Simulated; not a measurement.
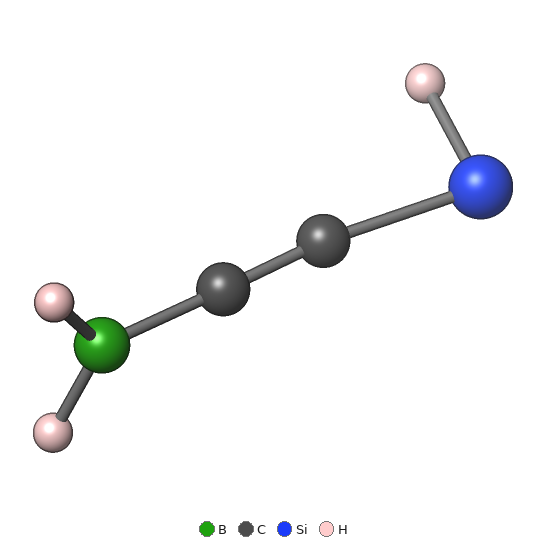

Computed geometry: PBE0-D4/def2-TZVP optimisation. No frequency run is at hand to confirm it as a minimum. Properties computed with RHF-CCSD(T), frozen core/def2-TZVPP.

Computed properties:

The species is C₂H₃BSi.
- T1 diagnostic: 0.019

Timing: the CCSD(T)/def2-TZVPP run behind this (7 atoms in its input) needed 32 s on 2 threads of Arm Neoverse V1. The host was shared, so the time is rough. The program was a development build.
